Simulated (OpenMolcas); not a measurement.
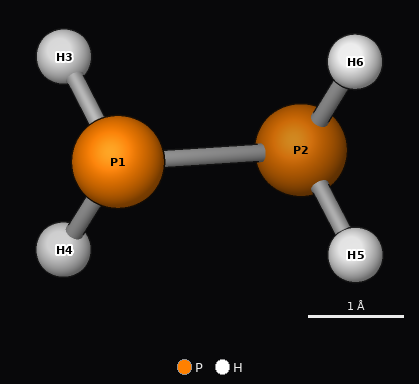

Figure 1. The structure (ball-and-stick view, seen on its broad side; atoms are numbered from 1 in the order of the input). Bond lengths as drawn: H–P 1.42 Å and P–P 2.23 Å.

Single-point calculation, with input and output: P₂H₄

P₂H₄, SMILES PP, computed with HF/STO-3G, UHF (OpenMolcas 26.06).

The geometry comes from this level: PBE0-D4/def2-TZVP.

The input
```
>>> EXPORT MOLCAS_PRINT=2
&GATEWAY
BasLib=$CurrDir
Coord
6
angstrom
P        0.365100      -1.048800      -0.082300
P       -0.365200       1.049100       0.078100
H       -0.497000      -1.521600       0.945000
H       -0.572100      -1.392900      -1.094900
H        0.502800       1.524600      -0.942900
H        0.566400       1.389600       1.097000
Basis=STO-3G
Group=NoSym
&SEWARD
&SCF
UHF
Scramble=0.25
PrOrbitals=1 1
```

Launch command:
```bash
export MOLCAS_MEM=1860
pymolcas step1.inp > step1.log
```

The program's output
```
--- Start Module: gateway ---

                                              &GATEWAY

                       available to each process: 1.9 GB of memory, 1 thread

 Basis Set     1 Label: P.STO-3G
 Basis set is read from library:.
 basistype.tbl is not found

 Basis Set     2 Label: H.STO-3G
 Basis set is read from library:.
 basistype.tbl is not found

++    Symmetry information:
      ---------------------

                    Character Table for C1

                             E
                    a        1  x, y, xy, Rz, z, xz, Ry, yz, Rx, I
--

++    Basis set information:
      ----------------------

      Basis set label: P.STO-3G.........

      Electronic valence basis set:
      ------------------
      Associated Effective Charge  15.000000 au
      Associated Actual Charge     15.000000 au
      Nuclear Model: Point charge

      Shell  nPrim  nBasis  Cartesian Spherical Contaminant
         s       9       3        X
         p       6       2        X

      Basis set label: H.STO-3G.........

      Electronic valence basis set:
      ------------------
      Associated Effective Charge   1.000000 au
      Associated Actual Charge      1.000000 au
      Nuclear Model: Point charge

      Shell  nPrim  nBasis  Cartesian Spherical Contaminant
         s       3       1        X
--

++    Molecular structure info:
      -------------------------

                    ************************************************
                    **** Cartesian Coordinates / bohr, angstrom ****
                    ************************************************

     Center  Label                x              y              z                     x              y              z
        1      P1               0.689939      -1.981945      -0.155524              0.365100      -1.048800      -0.082300
        2      P2              -0.690128       1.982512       0.147588             -0.365200       1.049100       0.078100
        3      H3              -0.939194      -2.875407       1.785791             -0.497000      -1.521600       0.945000
        4      H4              -1.081112      -2.632200      -2.069061             -0.572100      -1.392900      -1.094900
        5      H5               0.950154       2.881076      -1.781823              0.502800       1.524600      -0.942900
        6      H6               1.070341       2.625963       2.073030              0.566400       1.389600       1.097000

                    ***************************************
                    *    InterNuclear Distances / bohr    *
                    ***************************************

               1 P1            2 P2            3 H3            4 H4            5 H5            6 H6
    1 P1       0.000000
    2 P2       4.208726        0.000000
    3 H3       2.687202        5.132750        0.000000
    4 H4       2.687206        5.134390        3.865123        0.000000
    5 H5       5.134348        2.687112        7.030975        5.882581        0.000000
    6 H6       5.132638        2.687119        5.863942        7.030928        3.865154        0.000000

                    *******************************************
                    *    InterNuclear Distances / angstrom    *
                    *******************************************

               1 P1            2 P2            3 H3            4 H4            5 H5            6 H6
    1 P1       0.000000
    2 P2       2.227162        0.000000
    3 H3       1.422006        2.716134        0.000000
    4 H4       1.422008        2.717002        2.045335        0.000000
    5 H5       2.716980        1.421958        3.720632        3.112928        0.000000
    6 H6       2.716075        1.421962        3.103064        3.720607        2.045351        0.000000

                    **************************************
                    *    Valence Bond Angles / degree    *
                    **************************************
                          Atom centers                 Phi
                      3 H3       1 P1       4 H4        91.97
                      5 H5       2 P2       6 H6        91.98
--

            Nuclear Potential Energy             88.61905391 au

--- Stop Module: gateway /rc=_RC_ALL_IS_WELL_ ---

--- Start Module: seward ---

                                              &SEWARD

                       available to each process: 1.9 GB of memory, 1 thread

               SEWARD will generate:
                  Multipole Moment integrals up to order  2
                  Kinetic Energy integrals
                  Nuclear Attraction integrals (point charge)
                  One-Electron Hamiltonian integrals
                  Velocity integrals
                  Orbital angular momentum around ( -0.0001   0.0003  -0.0036 )
                  Velocity quadrupole around ( -0.0001   0.0003  -0.0036 )
                  Two-Electron Repulsion integrals

                   Integrals are discarded if absolute value <: 1.00E-14
                   Integral cutoff threshold is set to       <: 1.00E-16

            Nuclear Potential Energy             88.61905391 au

      Basis set specifications :
      Symmetry species         a
      Basis functions           22

--- Stop Module: seward /rc=_RC_ALL_IS_WELL_ ---
--- Module seward spent 1 second ---

--- Start Module: scf ---

                                                &SCF

                       available to each process: 1.9 GB of memory, 1 thread

++    Input section:
      --------------

      Header of the integral files:

      Cartesian coordinates in angstrom:
      -----------------------------------------------------
      No.  Label        X            Y            Z
      -----------------------------------------------------
       1   P1         0.36510000  -1.04880000  -0.08230000
       2   P2        -0.36520000   1.04910000   0.07810000
       3   H3        -0.49700000  -1.52160000   0.94500000
       4   H4        -0.57210000  -1.39290000  -1.09490000
       5   H5         0.50280000   1.52460000  -0.94290000
       6   H6         0.56640000   1.38960000   1.09700000
      -----------------------------------------------------
      Nuclear repulsion energy =   88.61905391
--

++    Orbital specifications:
      -----------------------

      Symmetry species               1
                                     a
      Frozen orbitals                0
      Occupied orbitals alpha       17
      Occupied orbitals beta        17
      Secondary orbitals alpha       5
      Secondary orbitals beta        5
      Deleted orbitals               0
      Total number of orbitals      22
      Number of basis functions     22
--

      Molecular charge                           0.000

++    Optimization specifications:
      ----------------------------

      SCF Algorithm: Conventional USCF
      D(i)-D(i-1) density differences are used
      Number of density matrices in core                 5
      Maximum number of NDDO SCF iterations            400
      Maximum number of HF SCF iterations              400
      Threshold for SCF energy change             1.00E-09
      Threshold for density matrix                1.00E-04
      Threshold for Fock matrix                   1.50E-04
      Threshold for linear dependence             1.00E-09
      Threshold at which DIIS is turned on        1.50E-01
      Maximum depth in the DIIS procedure                5
      Maximum depth in the BFGS Hessian update          30
      Threshold at which QNR/C2DIIS is turned on  7.50E-02
      Threshold for Norm(delta) (QNR/C2DIIS)      1.00E-03
      All orbitals punched on: UHFORB
--

      Input vectors read from INPORB
      Orbital file label: *Guess orbitals
      Start orbitals are scrambled in order to introduce symmetry breaking

++ Convergence information
                               UHF SCF        iterations: Energy and convergence statistics

Iter     Tot. SCF        One-elec.       Two-elec.     Energy      Max Dij or  Max Fij      DNorm      TNorm      AccCon     Time
         Energy          Energy          Energy        Change      Delta Norm                                                in Sec.
   1  -676.063392619 -1117.235253208   352.552806676   0.00E+00    6.91E-01*   2.25E-01*    9.23E+00   1.00E+02   None         0.
   2  -674.977339634 -1116.114713001   352.518319455   1.09E+00*   8.87E-02*   3.07E-01*    5.68E+00   1.00E+02   EDIIS        0.
   3  -676.133825820 -1117.367839915   352.614960183  -1.16E+00*   3.99E-02*   1.25E-02*    6.65E-01   1.00E+02   c2DIIS       0.
   4  -676.135487369 -1117.362701492   352.608160211  -1.66E-03*   3.67E-02*   7.88E-03*    1.57E-01   1.00E+02   QNRc2DIIS    0.
   5  -676.135844847 -1117.368505102   352.613606342  -3.57E-04*   7.73E-02*   5.32E-03*    7.72E-02   1.00E+02   QNRc2DIIS    0.
   6  -676.136172944 -1117.370859596   352.615632740  -3.28E-04*   1.61E-02*   1.93E-03*    1.59E-01   1.00E+02   QNRc2DIIS    0.
   7  -676.136205399 -1117.369283639   352.614024328  -3.25E-05*   2.28E-02*   1.62E-03*    3.01E-02   1.00E+02   QNRc2DIIS    0.
   8  -676.136235201 -1117.367247064   352.611957951  -2.98E-05*   2.46E-03*   2.45E-04*    3.85E-02   1.00E+02   QNRc2DIIS    0.
   9  -676.136235963 -1117.367331135   352.612041259  -7.63E-07*   1.68E-03*   1.29E-04     4.09E-03   1.00E+02   QNRc2DIIS    0.
  10  -676.136236278 -1117.367229333   352.611939143  -3.14E-07*   9.07E-04    5.71E-05     2.71E-03   1.00E+02   QNRc2DIIS    0.
  11  -676.136236353 -1117.367168342   352.611878077  -7.50E-08*   1.18E-04    1.40E-05     1.58E-03   1.00E+02   QNRc2DIIS    0.
  12  -676.136236355 -1117.367167341   352.611877075  -2.11E-09*   2.96E-05    3.23E-06     2.42E-04   1.00E+02   QNRc2DIIS    0.
  13  -676.136236355 -1117.367174279   352.611884012  -1.19E-10    4.79E-06    5.84E-07     6.11E-05   1.00E+02   QNRc2DIIS    0.

       Convergence after  13 Iterations
--

 *****************************************************************************************************************************
 *                                             SCF/KS-DFT Program, Final results                                             *
 *                                                       Final Results                                                       *
 *****************************************************************************************************************************

::    Total SCF energy                               -676.1362363550
      One-electron energy                           -1117.3671742787
      Two-electron energy                             352.6118840117
      Nuclear repulsion energy                         88.6190539120
      Kinetic energy (interpolated)                   667.6733785416
      Virial theorem                                    1.0126751464
      Total spin, S(S+1)                                0.0000000000
      Total spin, S                                     0.0000000000
      Max non-diagonal density matrix element           0.0000022598
      Max non-diagonal Fock matrix element              0.0000004248

      All orbitals with orbital energies smaller than  E(LUMO)+0.5 are printed

++    Molecular orbitals:
      -------------------

      Title: UHF orbitals (alpha)

      Molecular orbitals for symmetry species 1: a

          Orbital            1         2         3         4         5         6         7         8         9        10
          Energy          -78.9164  -78.9163   -7.2368   -7.2351   -5.0602   -5.0592   -5.0586   -5.0581   -5.0563   -5.0562
          Occ. No.          1.0000    1.0000    1.0000    1.0000    1.0000    1.0000    1.0000    1.0000    1.0000    1.0000

          Orbital           11        12        13        14        15        16        17        18        19        20
          Energy           -0.8456   -0.7158   -0.4762   -0.4203   -0.3671   -0.3542   -0.2394    0.3540    0.4470    0.4860
          Occ. No.          1.0000    1.0000    1.0000    1.0000    1.0000    1.0000    1.0000    0.0000    0.0000    0.0000

          Orbital           21        22
          Energy            0.5673    0.5738
          Occ. No.          0.0000    0.0000

--

      All orbitals with orbital energies smaller than  E(LUMO)+0.5 are printed

++    Molecular orbitals:
      -------------------

      Title: UHF orbitals (beta)

      Molecular orbitals for symmetry species 1: a

          Orbital            1         2         3         4         5         6         7         8         9        10
          Energy          -78.9164  -78.9163   -7.2368   -7.2351   -5.0602   -5.0592   -5.0586   -5.0581   -5.0563   -5.0562
          Occ. No.          1.0000    1.0000    1.0000    1.0000    1.0000    1.0000    1.0000    1.0000    1.0000    1.0000

          Orbital           11        12        13        14        15        16        17        18        19        20
          Energy           -0.8456   -0.7158   -0.4762   -0.4203   -0.3671   -0.3542   -0.2394    0.3540    0.4470    0.4860
          Occ. No.          1.0000    1.0000    1.0000    1.0000    1.0000    1.0000    1.0000    0.0000    0.0000    0.0000

          Orbital           21        22
          Energy            0.5673    0.5738
          Occ. No.          0.0000    0.0000

--

++    Molecular charges:
      ------------------

      Mulliken charges per centre and basis function type
      ---------------------------------------------------

                            P1                      P2                      H3                      H4                      H5                      H6
                     alpha        beta       alpha        beta       alpha        beta       alpha        beta       alpha        beta       alpha        beta
      1s           2.8711      2.8711      2.8710      2.8710      0.5599      0.5599      0.5599      0.5599      0.5599      0.5599      0.5599      0.5599
      2px          1.6427      1.6427      1.6428      1.6428      0.0000      0.0000      0.0000      0.0000      0.0000      0.0000      0.0000      0.0000
      2pz          1.4035      1.4035      1.4034      1.4034      0.0000      0.0000      0.0000      0.0000      0.0000      0.0000      0.0000      0.0000
      2py          1.4629      1.4629      1.4629      1.4629      0.0000      0.0000      0.0000      0.0000      0.0000      0.0000      0.0000      0.0000
      Total        7.3801      7.3801      7.3801      7.3801      0.5599      0.5599      0.5599      0.5599      0.5599      0.5599      0.5599      0.5599
      Total             14.7603                 14.7603                  1.1199                  1.1199                  1.1199                  1.1199

      Charge            0.2397                  0.2397                 -0.1199                 -0.1199                 -0.1199                 -0.1199

      Total electronic charge=   34.000000

      Total            charge=   -0.000000
--

++    Molecular orbitals:
      -------------------

      Title: Natural orbitals

      Molecular orbitals for symmetry species 1: a

          Orbital            1         2         3         4         5         6         7         8         9        10
          Energy          -78.9164  -78.9163   -7.2368   -7.2351   -5.0602   -5.0592   -5.0586   -5.0581   -5.0563   -5.0562
          Occ. No.          2.0000    2.0000    2.0000    2.0000    2.0000    2.0000    2.0000    2.0000    2.0000    2.0000

          Orbital           11        12        13        14        15        16        17        18        19        20
          Energy           -0.8293   -0.6773   -0.3416   -0.4464   -0.3901   -0.3466   -0.3872    0.4298    0.4500    0.5240
          Occ. No.          2.0000    2.0000    2.0000    2.0000    2.0000    2.0000    2.0000    0.0000    0.0000    0.0000

          Orbital           21        22
          Energy            0.4741    0.5503
          Occ. No.          0.0000    0.0000

--

++    Molecular properties:
      ---------------------

      Charge (e):
                      =   -0.0000
      Dipole Moment (debye):
      Origin of the operator (angstrom)=   -0.0000    0.0001   -0.0019
                   X=  1.8231E-04               Y= -4.1702E-05               Z=  1.8769E-03           Total=  1.8862E-03
      Quadrupole Moment (debye*angstrom):
      Origin of the operator (angstrom)=   -0.0000    0.0001   -0.0019
                  XX= -2.7429E+01              XY=  1.5768E+00              XZ=  1.8046E-01              YY= -2.6279E+01
                  YZ= -1.2867E-01              ZZ= -2.5133E+01
      In traceless form (debye*angstrom)
                  XX= -1.7232E+00              XY=  2.3651E+00              XZ=  2.7069E-01              YY=  1.5895E-03
                  YZ= -1.9301E-01              ZZ=  1.7216E+00
--

--- Stop Module: scf /rc=_RC_ALL_IS_WELL_ ---
--- Module scf spent 1 second ---

.##################.
.# Happy landing! #.
.##################.

    Timing: Wall=2.73 User=2.11 System=0.54
```

Key numbers

| quantity | value |
| --- | --- |
| outcome | converged |
| total energy | −676.136236 hartree |
| basis functions | 22 |
| HOMO | −6.51 eV |
| LUMO | 9.63 eV |
| dipole moment | 0.00 debye |
| hardware | 1 thread of Intel Xeon @ 2.50GHz (Skylake/Cascade Lake), 64 GiB of memory available, shared host |
| wall time | 3.3 s |
| peak memory | 0.37 GiB |
